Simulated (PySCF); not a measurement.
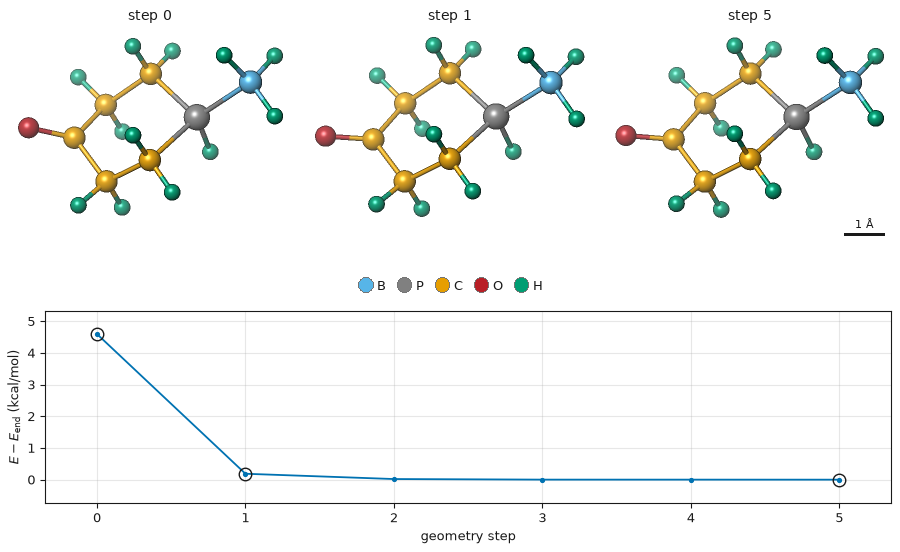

Frames of a relaxation of C$_{5}$H$_{12}$BOP, marked on the history of the run. Style: ball-and-stick. Shown from a free direction.

The start comes from GFN2-xTB. Its atoms were then displaced at random by about 0.01 Å.

Theory: PBE0-D3(BJ)/def2-SVP geometry optimisation, gas phase in PySCF 2.14.0, density-fitted response routines. 

Q: Describe the path.

A: After 5 geometry steps the energy has fallen by 4.60 kcal/mol. The largest move after the best rigid fit is that of the O atom, 0.31 Å. By element the largest moves are O 0.31 Å, H 0.10 Å, C 0.08 Å, B 0.05 Å, P 0.01 Å. Some distances before and after: B–H 1.162 → 1.222 Å, C–C 1.479 → 1.529 Å, H–P 1.388 → 1.422 Å, B–P 1.934 → 1.906 Å. Bond angles that change, for instance: B–P–H 121.7° → 116.7°, P–C–H 108.6° → 105.4°, C–P–H 98.9° → 102.0°. From step 0 to 1: the O atom moves most (0.34 Å), energy −4.41 kcal/mol. From step 1 to 5: H atoms move most (0.04 Å), energy −0.19 kcal/mol.

The PBE0-D3(BJ)/def2-SVP geometry optimisation behind this (20 atoms in its input) took 1.7 min on one thread of Arm Neoverse V2, with a peak memory of 0.78 GiB. The host was shared with other jobs.
